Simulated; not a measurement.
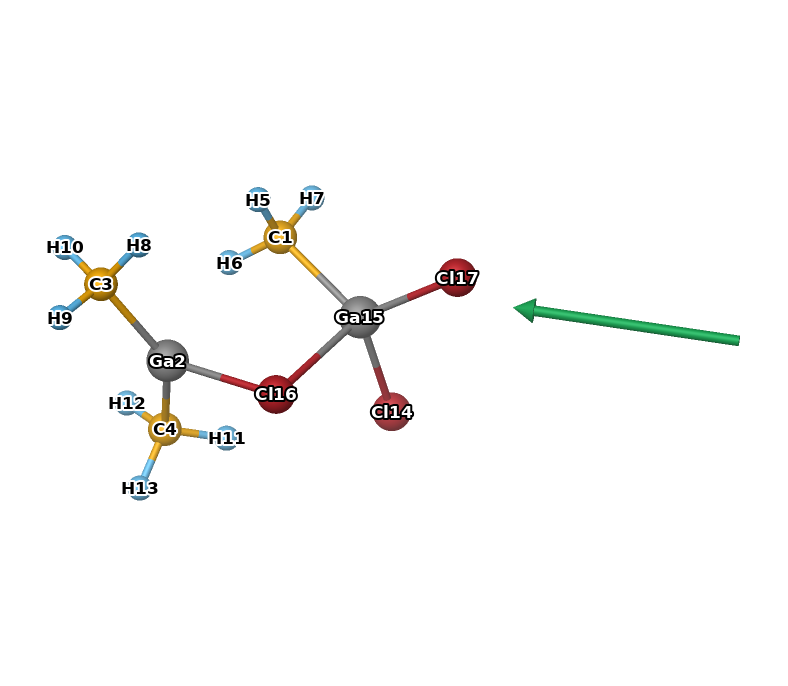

The arrow beside the molecule shows the direction of the dipole moment, from the negative to the positive end (its length means nothing). The geometry was computed by an optimisation with PBE-D4/def2-SVP. No frequency run is at hand to confirm it as a minimum. Properties computed with RKS PBE-D4/def2-SVP.

Question: How large is the dipole moment?

Answer: 6.71 D; it points from the side of Cl17 to the side of H10 (the outermost atoms at the two ends).

Cost: the run behind this (17 atoms in its input) took 13 s of wall time on one NVIDIA H100 GPU, with 11 threads of AMD EPYC 7R13. The host was shared with other jobs. The program was a development build.
